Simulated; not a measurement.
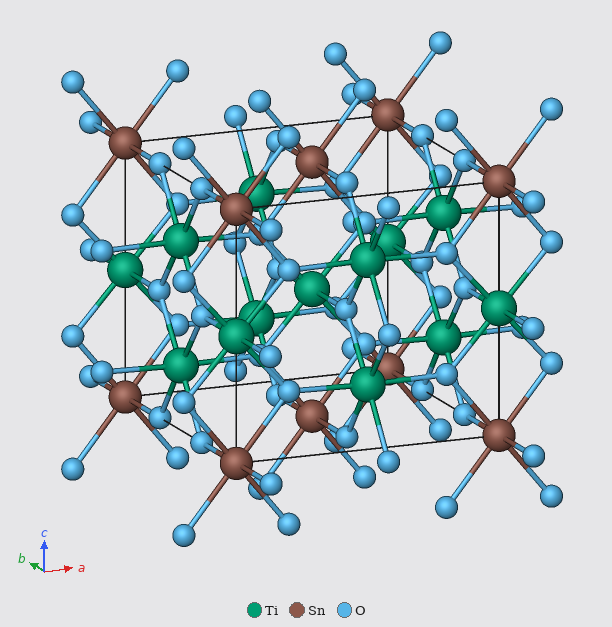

A ball-and-stick picture of a crystal structure, seen slightly off an axis. The frame is the conventional unit cell; atoms at its boundary are shown with their periodic copies. Some neighbours outside the box are added.

Ti3SnO8, space group Cmmm (No. 65), a = 6.559 Å, b = 6.560 Å, c = 6.039 Å, α = 90.00°, β = 90.00°, γ = 90.00°. The initial geometry was a structure type filled with these elements by a generator (whether the compound takes this form wasn't checked). Earlier steps of the study, as a rule a relaxation of our own, may have changed the cell and positions, so they can lie some per cent off the listed ones. The program was used for an electronic-structure calculation on it.

This one geometry was computed with an electronic-structure code (DFT, plane waves, PAW) at five levels of theory: PBE with spin-orbit coupling, PBE, HSE06, r2SCAN and PBE0. It was relaxed beforehand with r2SCAN.

> Which level gives the highest pressure at this volume, and what does that say about its equilibrium volume?

Highest: PBE with spin-orbit coupling (6.0 GPa) and PBE (6.0 GPa), which points to the largest equilibrium volume. Lowest, with the smallest volume: HSE06 (-2.5 GPa) and PBE0 (-2.6 GPa). Levels within 0.5 GPa of each other can't be told apart.

> How does the band gap change with the level of theory?

PBE: a gap of 1.76 eV, direct; PBE with spin-orbit coupling: a gap of 1.77 eV, direct; r2SCAN: a gap of 2.18 eV, direct; HSE06: a gap of 3.36 eV, direct; PBE0: a gap of 4.12 eV, direct.

> Collect the results in a table.

| level | cutoff (eV) | k-mesh of the run's cell | gap (eV) | pressure (GPa) |
| --- | --- | --- | --- | --- |
| PBE with spin-orbit coupling | 420 | 6×6×4 | 1.77 | 6.0 |
| PBE | 420 | 6×6×4 | 1.76 | 6.0 |
| HSE06 | 420 | 4×4×4 | 3.36 | -2.5 |
| r2SCAN | 500 | 6×6×4 | 2.18 | 0.0 |
| PBE0 | 420 | 4×4×4 | 4.12 | -2.6 |

Gaps are taken on the k-mesh, the band path or extra points of each run.

Time and hardware: 5 timed runs behind this (inputs of 12 atoms) took 6.7 to 90 s of wall time each (median 15 s), on one NVIDIA H100 GPU, with 2 threads of AMD EPYC 7R13 (Zen 3). Among them: PBE band structure, 6.7 s; r2SCAN single point, 9.7 s; HSE06 single point, 70 s; PBE0 single point, 90 s. Each time covers all that its run computed. The hosts were shared, and the program was a development build.
